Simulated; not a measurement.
# Ti₂CO₂ MXene bilayer: electron bands

Ti₂CO₂ MXene bilayer, with a = 3.012 Å in the plane. The plot shows bands taken from a PBE calculation by the program (a plane-wave cutoff of 420 eV and 18 × 18 × 1 k-points). Zero is the top of the valence band.

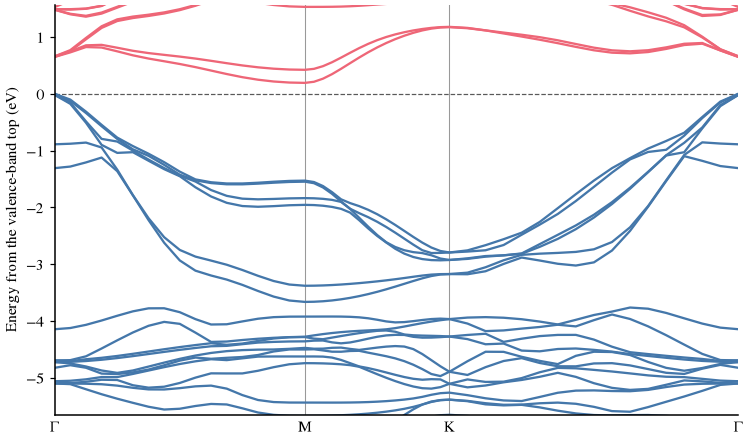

Along this path the valence-band top lies at Γ and the conduction-band bottom at M. That makes an indirect gap of 0.19 eV. Vertical transitions start at 0.65 eV, at Γ. PBE as a rule gives too small a gap, so the measured one is probably larger.

Measured cost: 32 s on 4 threads of Intel Xeon Platinum 8559C (Emerald Rapids), shared host (SCF, bands and DOS, PBE-D3(BJ), Ti2CO2, 10 atoms, k-mesh 18×18×1, cutoff 420 eV).
